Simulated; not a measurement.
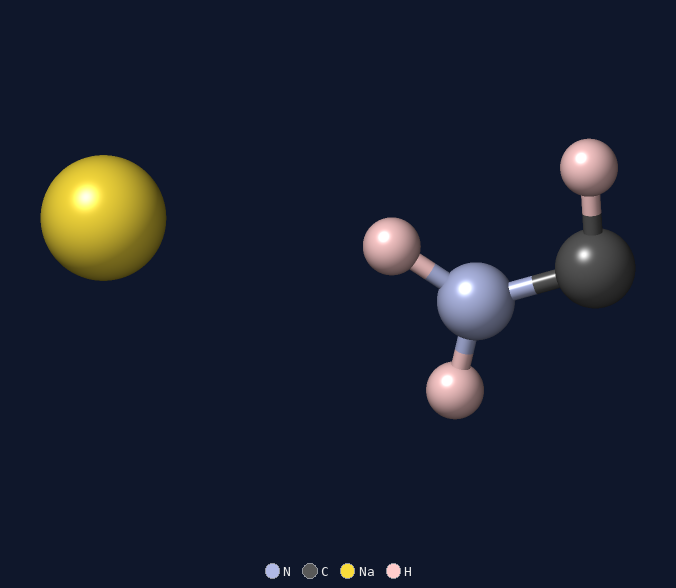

Every bond is drawn as one stick, whatever its order.

Charge −1, singlet. Computed geometry: PBE-D4/def2-SVPD optimisation. No frequency run is at hand to confirm it as a minimum.

> Which formula does it have?

CH3NNa(-), 6 atoms: 1 carbon, 3 hydrogen, 1 nitrogen and 1 sodium. Judged by distances it falls into 2 fragments: CH3N, Na.

> Count the bonded pairs by element.

2 N–H, 1 C–N, 1 C–H. Sticks follow a distance rule.

Timing: the calculation behind this (6 atoms in its input) took 20 s of wall time on 2 threads of Arm Neoverse V2. The host was shared, so the time is rough. The program was a development build.
